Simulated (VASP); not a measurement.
CaO₅

```
Ca O
1.0
     4.72342    0.00000    0.00000
    -2.36171    4.09061    0.00000
     0.00000    0.00000    3.93942
Ca O
1 5
Direct
  0.00000 0.00000 0.00000
  0.33333 0.66667 0.00000
  0.66667 0.33333 0.00000
  0.50000 0.00000 0.50000
  0.50000 0.50000 0.50000
  0.00000 0.50000 0.50000
```

Space group P6/mmm; a cell that goes back to a database of computed crystals (as listed there, or changed since), not necessarily the ambient phase; a generated structure, not necessarily the stable one; computed pressure about −16 GPa in this cell.

Theory: VASP 6.6.1, Kohn-Sham DFT of a periodic cell, PBE, VASP PAW PBE potentials, recommended.

Core electrons are frozen (PAW), and the valence fields are smoothed inside the atomic spheres.

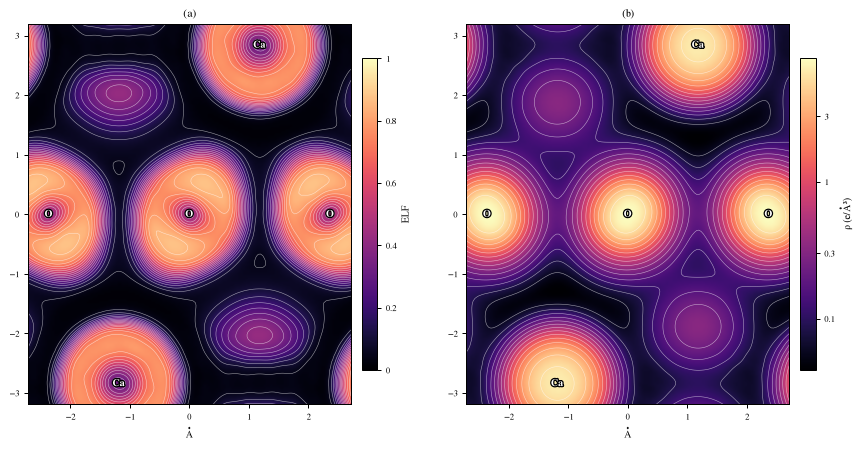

Figure 1. (a) electron localisation function; (b) valence charge density (pseudo) on the (101) plane of the conventional cell.

What does the map show?

Answer. Atoms in the plane: Ca and O. Atoms just off the plane (O, 0.9 Å away) can leave unmarked features too. Ca–O (3.08 Å): ρ at the midpoint is about 0.05 e/Å³; the ELF is about 0 at the midpoint (an ionic contact with no shared pair). Between the atoms the lowest density in this plane is 0.04 e/Å³. The features right at Ca lie inside the PAW spheres, where the map follows smoothed inner orbitals and isn't to be read closely.

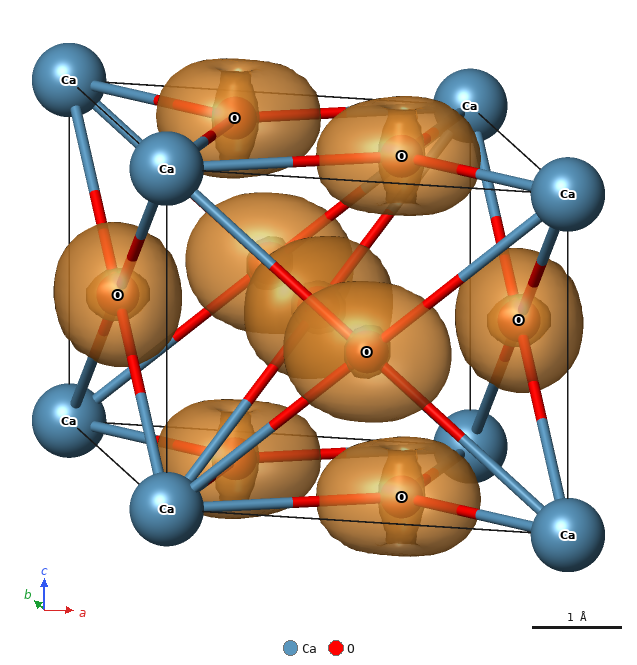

Figure 2. Isosurface of the electron localisation function at 0.7 (orange), seen slightly off an axis. Core shells and regions of very low density are left out. Sticks mark near contacts.

Identify the bonds, lone pairs and shells in this picture.

Answer. At this value the surface marks out five regions wrapped around O (the valence shell of each), counted in one cell of 6 atoms. Any copies at cell faces, edges or corners count once. Along the contacts the grid gives the following. Ca–O (2.73 Å): the ELF is about 0.05 at the midpoint: a largely ionic contact.

Cost: the PBE single point behind this (6 atoms in its input) needed 26 s of wall time on one MPI rank of Intel Xeon Platinum 8559C (Emerald Rapids). Launch command: `mpirun -np 1 vasp_std > vasp.out`. The host was shared with other jobs, which can slow a run.
